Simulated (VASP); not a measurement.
## A series of single points on CoO

System: CoO (Pm-3m, 2 atoms in the cell).
Method: Kohn-Sham DFT of a periodic cell, r2SCAN, VASP PAW PBE potentials, recommended, spin-polarised (VASP 6.6.1).

The 5 runs differ only in the geometry, by an even scaling of the cell at fixed fractional positions. The structure was built on a prototype by a generator; it need not be a known phase.

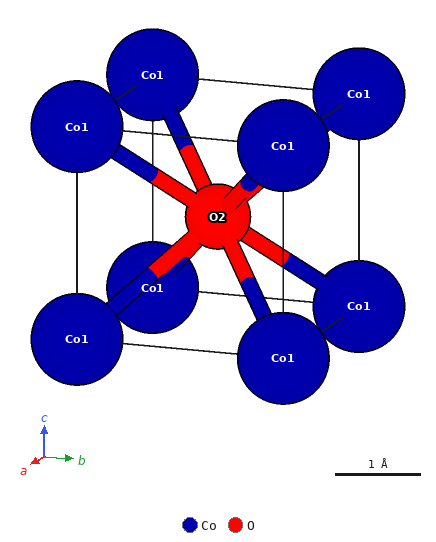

Figure 1. The structure of run 3 (ball-and-stick view of the cell of the calculation, seen slightly off an axis; atoms are numbered from 1 in the order of the input).

## INCAR of run 3
```
SYSTEM = CoO
  PREC = Accurate
  ENCUT = 520
  EDIFF = 1E-6
  ISMEAR = -1
  SIGMA = 0.05
  LREAL = .False.
  LASPH = .True.
  NELM = 120
  ALGO = Normal
  ISIF = 2
  LWAVE = .False.
  LCHARG = .False.
  ISPIN = 2
  MAGMOM = 2 0
  LORBIT = 11
  LMAXMIX = 4
  METAGGA = R2SCAN
  LMIXTAU = .True.
```

## KPOINTS of run 3
```
Automatic mesh
0
Gamma
  10 10 10
  0 0 0
```

## POSCAR of run 3
```
CoO
1.0
    2.5875501592      0.0000000000      0.0000000000
    0.0000000000      2.5875501592      0.0000000000
    0.0000000000      0.0000000000      2.5875501592
Co O
1 1
Direct
    0.0000000000      0.0000000000      0.0000000000
    0.5000000000      0.5000000000      0.5000000000
```

Command:
```bash
cat potpaw_PBE.64/Co/POTCAR potpaw_PBE.64/O/POTCAR > POTCAR
mpirun -np 1 vasp_std > vasp.out
```

Lattice vectors (Å) and fractional positions of run 3:
```
   2.587550    0.000000    0.000000
   0.000000    2.587550    0.000000
   0.000000    0.000000    2.587550
Co  0.000000  0.000000  0.000000
O   0.500000  0.500000  0.500000
```

Run 4 has the same physical settings and fractional positions; its lattice vectors (Å) are:
```
   2.604353    0.000000    0.000000
   0.000000    2.604353    0.000000
   0.000000    0.000000    2.604353
```

## Results, with one run withheld

```tsv
run	volume per atom (Å³)	free energy per atom, from the lowest run given (meV)	pressure (GPa)	gap on the mesh (eV)
1	8.323	31.00	17.44	0.58
2	8.493	15.27	11.60	0.62
3	8.662	5.21	6.68	0.65
4	8.832	?	?	?
5	9.002	0.00	−1.88	0.73
```

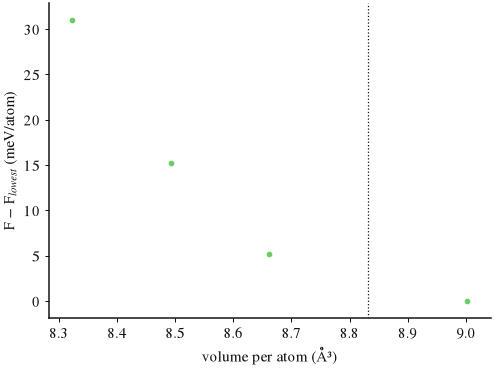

Figure 2. Free energy per atom of the runs given; the dotted line marks run 4.

Estimate the energy of run 4 from the others.

A quadratic polynomial in V^(−2/3) (the Birch–Murnaghan form), fitted to the 4 runs given, misses them by at most 0.01 meV per atom. With x = V^(−2/3) − 0.23797 Å⁻², it reads F = 7.5197 + 2847.8 x + 2.5497e+05 x² (meV per atom). At run 4 it gives 0.27 meV per atom, and the run itself gives 0.30. The slope of the fit gives a pressure −dF/dV of 2.39 GPa there, and the run prints 2.17 GPa. The two needn't agree exactly: the fit is approximate, and the printed stress is taken on a finite basis. The fit has its minimum at 8.927 Å³ per atom, where V d²F/dV² gives 220 GPa: the bulk modulus at this level, since symmetry fixes the shape and the positions. The gap on the mesh goes, without turning, from 0.58 eV in run 1 to 0.73 eV in run 5; run 4 has 0.69 eV. These are gaps of this functional on this mesh, which can miss the band edges; they aren't the measured gap.

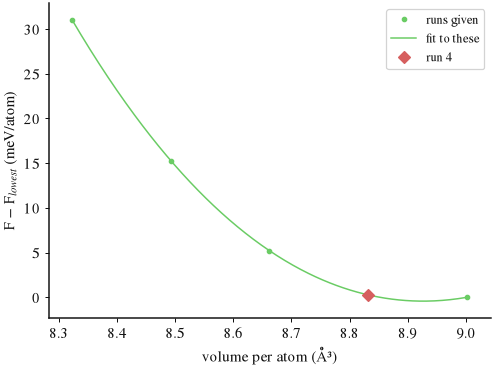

Figure 3. The fit and the withheld run.

## OSZICAR and lines of OUTCAR (run 4)
```
N       E                     dE             d eps       ncg     rms          rms(c)
DAV:   1     0.773300307872E+02    0.77330E+02   -0.73049E+03  2732   0.149E+03
DAV:   2    -0.198814685952E+02   -0.97211E+02   -0.85692E+02  2820   0.293E+02
DAV:   3    -0.262639996619E+02   -0.63825E+01   -0.62097E+01  2976   0.886E+01
DAV:   4    -0.263522548557E+02   -0.88255E-01   -0.88187E-01  2948   0.101E+01
DAV:   5    -0.263549940684E+02   -0.27392E-02   -0.27391E-02  3208   0.179E+00    0.166E+01
DAV:   6    -0.208907706747E+02    0.54642E+01   -0.33178E+01  3080   0.111E+02    0.235E+01
DAV:   7    -0.203263321300E+02    0.56444E+00   -0.78648E+00  3188   0.739E+01    0.824E+00
DAV:   8    -0.204722730851E+02   -0.14594E+00   -0.90413E-01  3592   0.140E+01    0.407E+00
DAV:   9    -0.204971394660E+02   -0.24866E-01   -0.28050E-01  3784   0.116E+01    0.139E+00
DAV:  10    -0.204976977694E+02   -0.55830E-03   -0.68346E-02  3416   0.510E+00    0.707E-01
DAV:  11    -0.205069244344E+02   -0.92267E-02   -0.23848E-02  3500   0.247E+00    0.268E-01
DAV:  12    -0.205067057294E+02    0.21870E-03   -0.13735E-03  3640   0.700E-01    0.801E-02
DAV:  13    -0.205067807869E+02   -0.75057E-04   -0.28421E-04  2792   0.192E-01    0.431E-02
DAV:  14    -0.205068074242E+02   -0.26637E-04   -0.11864E-04  3688   0.192E-01    0.215E-02
DAV:  15    -0.205068148129E+02   -0.73887E-05   -0.10921E-05  3144   0.711E-02    0.117E-02
DAV:  16    -0.205068138583E+02    0.95460E-06   -0.28777E-06  3272   0.363E-02    0.488E-03
DAV:  17    -0.205068148913E+02   -0.10330E-05   -0.14949E-06  3416   0.204E-02    0.332E-03
DAV:  18    -0.205068147068E+02    0.18442E-06   -0.30670E-07  2224   0.153E-02    0.926E-04
DAV:  19    -0.205068147237E+02   -0.16815E-07   -0.77470E-08  1604   0.324E-03
   1 F= -.20506815E+02 E0= -.20506809E+02  d E =-.122767E-04  mag=     3.0000
[... from OUTCAR:]
  free energy    TOTEN  =       -20.50681472 eV
  energy without entropy =      -20.50680245  energy(sigma->0) =      -20.50680859
 E-fermi :   9.1025     XC(G=0): -13.7855     alpha+bet :-15.1280
  free  energy   TOTEN  =       -20.5068147237 eV
  energy  without entropy=      -20.5068024470  energy(sigma->0) =      -20.50680859
```

Notes: Semilocal DFT without U tends to delocalise the d electrons of such compounds and to underestimate the gap.

Wall time of the runs with 2 atoms in the input: r2SCAN single point, 65 s; r2SCAN equation of state (4 runs), 79 s to 1.8 min each. They ran on one MPI rank of Intel Xeon Platinum 8488C (Sapphire Rapids). The times give a sense of scale, and aren't a controlled comparison. The hosts were shared, so the times are rough.
